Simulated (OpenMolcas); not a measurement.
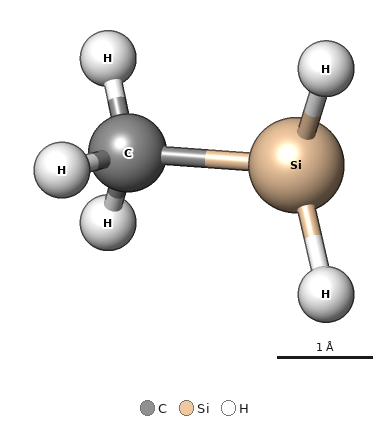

*The structure as given in the input (ball-and-stick view, seen at a tilt).*

Bond lengths as drawn: C–H 1.09 Å, C–Si 1.87 Å and H–Si 1.49 Å.

# Excited-state calculation, with input and output: CH$_{5}$Si (part 1 of 3)

CH$_{5}$Si, multiplicity 2, computed with MC-PDFT (tPBE)/ANO-R2, sfX2C (OpenMolcas 26.06).

The geometry comes from this level: PBE0-D4/def2-TZVP.

Log:
```
--- Start Module: gateway ---

                                              &GATEWAY

                       available to each process: 1.9 GB of memory, 1 thread

++    Symmetry information:
      ---------------------

                    Character Table for C1

                             E
                    a        1  x, y, xy, Rz, z, xz, Ry, yz, Rx, I
--

++    Basis set information:
      ----------------------

      Basis set label: C.ANO-R...4S4P2D1F.

      Electronic valence basis set:
      ------------------
      Associated Effective Charge   6.000000 au
      Associated Actual Charge      6.000000 au
      Nuclear Model: Finite nucleus - Gaussian distribution
        Gaussian exponent, Xi/bohr**(-2):  6.80775E+08

      Shell  nPrim  nBasis  Cartesian Spherical Contaminant
         s      12       4        X
         p       7       4        X
         d       3       2                 X
         f       2       1                 X

      Basis set label: SI.ANO-R...5S4P3D1F.

      Electronic valence basis set:
      ------------------
      Associated Effective Charge  14.000000 au
      Associated Actual Charge     14.000000 au
      Nuclear Model: Finite nucleus - Gaussian distribution
        Gaussian exponent, Xi/bohr**(-2):  4.34677E+08

      Shell  nPrim  nBasis  Cartesian Spherical Contaminant
         s      16       5        X
         p      11       4        X
         d       7       3                 X
         f       5       1                 X

      Basis set label: H.ANO-R...3S2P1D.

      Electronic valence basis set:
      ------------------
      Associated Effective Charge   1.000000 au
      Associated Actual Charge      1.000000 au
      Nuclear Model: Finite nucleus - Gaussian distribution
        Gaussian exponent, Xi/bohr**(-2):  2.12482E+09

      Shell  nPrim  nBasis  Cartesian Spherical Contaminant
         s       7       3        X
         p       4       2        X
         d       2       1                 X
--

++    Molecular structure info:
      -------------------------

                    ************************************************
                    **** Cartesian Coordinates / bohr, angstrom ****
                    ************************************************

     Center  Label                x              y              z                     x              y              z
        1      C1               0.000000       0.000000       0.000000              0.000000       0.000000       0.000000
        2      SI2              0.000000       0.000000       3.543123              0.000000       0.000000       1.874940
        3      H3               1.936638       0.000000      -0.725182              1.024825       0.000000      -0.383750
        4      H4              -0.960755      -1.671880      -0.733573             -0.508410      -0.884721      -0.388190
        5      H5              -0.961000       1.671611      -0.733498             -0.508540       0.884578      -0.388150
        6      H6               1.242179       2.301961       4.587976              0.657333       1.218145       2.427853
        7      H7               1.250202      -2.297227       4.588282              0.661579      -1.215640       2.428014

                    ***************************************
                    *    InterNuclear Distances / bohr    *
                    ***************************************

               1 C1            2 SI2           3 H3            4 H4            5 H5            6 H6
    1 C1       0.000000
    2 SI2      3.543123        0.000000
    3 H3       2.067959        4.687110        0.000000
    4 H4       2.063095        4.691307        3.345166        0.000000
    5 H5       2.062965        4.691193        3.345244        3.343491        0.000000
    6 H6       5.281246        2.816692        5.831891        6.997372        5.793913        0.000000
    7 H7       5.281343        2.816489        5.829352        5.796683        6.997316        4.599195

               7 H7
    7 H7       0.000000

                    *******************************************
                    *    InterNuclear Distances / angstrom    *
                    *******************************************

               1 C1            2 SI2           3 H3            4 H4            5 H5            6 H6
    1 C1       0.000000
    2 SI2      1.874940        0.000000
    3 H3       1.094317        2.480312        0.000000
    4 H4       1.091743        2.482533        1.770186        0.000000
    5 H5       1.091674        2.482472        1.770227        1.769299        0.000000
    6 H6       2.794715        1.490529        3.086104        3.702850        3.066007        0.000000
    7 H7       2.794766        1.490422        3.084760        3.067472        3.702820        2.433789

               7 H7
    7 H7       0.000000

                    **************************************
                    *    Valence Bond Angles / degree    *
                    **************************************
                          Atom centers                 Phi
                      3 H3       1 C1       4 H4       108.15
                      3 H3       1 C1       5 H5       108.15
                      4 H4       1 C1       5 H5       108.26
                      6 H6       2 SI2      7 H7       109.46
--

            Nuclear Potential Energy             55.68307177 au

--- Stop Module: gateway /rc=_RC_ALL_IS_WELL_ ---
--- Module gateway spent 1 second ---

--- Start Module: seward ---

                                              &SEWARD

                       available to each process: 1.9 GB of memory, 1 thread

               SEWARD will generate:
                  Multipole Moment integrals up to order  2
                  Kinetic Energy integrals
                  Nuclear Attraction integrals (finite nuclei - Gaussian type)
                  One-Electron Hamiltonian integrals
                  Velocity integrals
                  Relativistic X2C integrals
                  Orbital angular momentum around (  0.0561   0.0001   2.3584 )
                  Velocity quadrupole around (  0.0561   0.0001   2.3584 )
                  RI decomposed two-electron repulsion integrals stored Cholesky style
                   - acCD auxiliary basis
                   - CD Threshold:   1.00E-04

                   Integrals are discarded if absolute value <: 1.00E-14
                   Integral cutoff threshold is set to       <: 1.00E-16

            Nuclear Potential Energy             55.68307177 au

      Basis set specifications :
      Symmetry species         a
      Basis functions          142

--- Stop Module: seward /rc=_RC_ALL_IS_WELL_ ---
--- Module seward spent 4 seconds ---

--- Start Module: rasscf ---

                                              &RASSCF

                       available to each process: 1.9 GB of memory, 1 thread

      Header of the ONEINT file:
      --------------------------

      OrdInt status: non-squared

      Cartesian coordinates in angstrom:
      -----------------------------------------------------
      No.  Label        X            Y            Z
      -----------------------------------------------------
       1   C1         0.00000000   0.00000000   0.00000000
       2   SI2        0.00000000   0.00000000   1.87494000
       3   H3         1.02482467   0.00000000  -0.38375003
       4   H4        -0.50840964  -0.88472069  -0.38819030
       5   H5        -0.50853954   0.88457841  -0.38815035
       6   H6         0.65733264   1.21814542   2.42785250
       7   H7         0.66157866  -1.21563996   2.42801403
      -----------------------------------------------------
      Nuclear repulsion energy =   55.68307177

++    Wave function specifications:
      -----------------------------

      Number of closed shell electrons          18
      Number of electrons in active shells       7
      Max number of holes in RAS1 space          0
      Max nr of electrons in RAS3 space          0
      Number of inactive orbitals                9
      Number of active orbitals                  7
      Number of secondary orbitals             126
      Spin quantum number                      0.5
      State symmetry                             1
--

++    Orbital specifications:
      -----------------------

      Symmetry species                           1
                                                 a
      Frozen orbitals                            0
      Inactive orbitals                          9
      Active orbitals                            7
      RAS1 orbitals                              0
      RAS2 orbitals                              7
      RAS3 orbitals                              0
      Secondary orbitals                       126
      Deleted orbitals                           0
      Number of basis functions                142
--

++    CI expansion specifications:
      ----------------------------

      Number of CSFs                           784
      Number of determinants                  1225
      Number of root(s) required                 4
      Root chosen for geometry opt.              4
      CI roots used                              1     2     3     4
      weights                                0.250 0.250 0.250 0.250
      highest root included in the CI            4
      max. size of the explicit Hamiltonian    200
--

++    Optimization specifications:
      ----------------------------

      RASSCF algorithm: LK RI/DF
      Maximum number of macro iterations       200
      Maximum number of SX iterations          100
      Threshold for RASSCF energy            1.000E-08
      Threshold for max MO rotation          1.000E-01
      Threshold for max BLB element          1.000E-04
      Level shift parameter                  5.000E-01
      Make Quasi-Newton update
--

      The MO-coefficients are taken from the file:
      step2.RasOrb
      Title: RASSCF average (pseudo-natural) orbitals

      Total molecular charge    0.00

      ************************************************************************************************************************
      *                                            Wave function control section                                             *
      ************************************************************************************************************************

                                         RASSCF iterations: Energy and convergence statistics
                                         ----------------------------------------------------

          iter iter root      energy       change     param      element    value   shift minimum  type update hh:mm:ss
 Nr of preliminary CI iterations:   4
        1   1    4    0  -330.17948555    0.00E+00   3.98E-05    7  11 1 -9.95E-06   0.47   0.00    SX    NO    0:00:01
        2   1    3    0  -330.17948555   -2.91E-09  -2.22E-05    7  11 1 -5.81E-06   0.47   0.00    SX    NO    0:00:00
        3   1    3    0  -330.17948555   -8.85E-10   1.37E-05    7  11 1 -3.45E-06   0.47   0.00    SX    NO    0:00:00
        4   4    4    0  -330.17948570   -1.48E-07*  1.63E-05    7  15 1 -7.53E-06   0.47   0.00    SX    NO    0:00:00
        5   1    4    0  -330.17948570   -1.05E-09   2.19E-05    7  29 1 -3.96E-06   0.47   1.77    QN   YES    0:00:00
      Convergence after  5 iterations
        6   1    4    0  -330.17948570   -3.59E-10   2.19E-05   12 128 1 -3.13E-06   0.47   1.77    QN   YES    0:00:00

 =======================================================================

           Do_Rotate.txt is found in scratch directory.
           Following properties are for XMS intermediate states.

 =======================================================================

      ************************************************************************************************************************
                                                      Wave function printout:
                       occupation of active orbitals, and spin coupling of open shells (u,d: Spin up or down)
      ************************************************************************************************************************

      Note: transformation to natural orbitals
      has been made, which may change the order of the CSFs.

      printout of CI-coefficients larger than  0.05 for root  1
      energy=    -330.334112
      conf/sym  1111111     Coeff  Weight
             1  222u000   0.98869 0.97752
             4  u222000   0.05467 0.00299
            88  220u002   0.07848 0.00616

      printout of CI-coefficients larger than  0.05 for root  2
      energy=    -330.141249
      conf/sym  1111111     Coeff  Weight
             5  2220u00   0.94756 0.89787
             6  22200u0   0.27522 0.07575
           239  2200u02   0.07385 0.00545

      printout of CI-coefficients larger than  0.05 for root  3
      energy=    -330.121077
      conf/sym  1111111     Coeff  Weight
             3  2u22000   0.97600 0.95257
            12  2u2d0u0  -0.06787 0.00461
            15  u22d0u0  -0.05149 0.00265
            27  20220u0   0.09984 0.00997
            65  2u20020  -0.07824 0.00612
           169  2u02002  -0.07692 0.00592

      printout of CI-coefficients larger than  0.05 for root  4
      energy=    -330.121504
      conf/sym  1111111     Coeff  Weight
             5  2220u00   0.27449 0.07535
             6  22200u0  -0.94746 0.89769
           240  22000u2  -0.07369 0.00543
```

Time and hardware: the OpenMolcas run behind this (7 atoms in its input) took 26 s of wall time on one thread of AMD EPYC 7R43 (Zen 3). Command: `pymolcas step4.inp > step4.log`. The host was shared with other jobs, which can slow a run.
